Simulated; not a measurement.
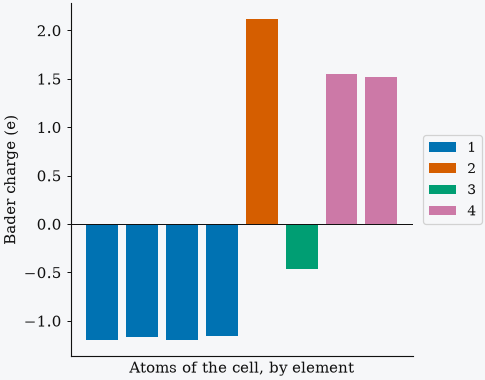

Bader charges of the atoms (positive: electrons lost).

The material is TbBi2IO4 (slab), 8 atoms in the cell.

Computed with an electronic-structure code: DFT with r2SCAN, PAW plane waves, no spin polarisation, 2×5×1 k mesh, Fermi-Dirac smearing of 0.1 eV.

Question: Which number is which element?

Answer: 1 is O; 2 is Tb; 3 is I; 4 is Bi. The Bader charges are Tb +2.11 e, Bi +1.53 e, I −0.46 e and O −1.18 e.

The open f shell carries no moment in this run, so this isn't likely the ground state. This magnetic state lies 730 meV an atom above the lowest one found. The atoms aren't at rest in this cell (largest force 4.7 eV/Å), so the relaxed material can differ. Spin-orbit coupling is left out, which matters for Bi and Tb.

Run time: the run behind this (8 atoms in its input) took 67 s on 4 threads (processor not recorded). The program was a development build.
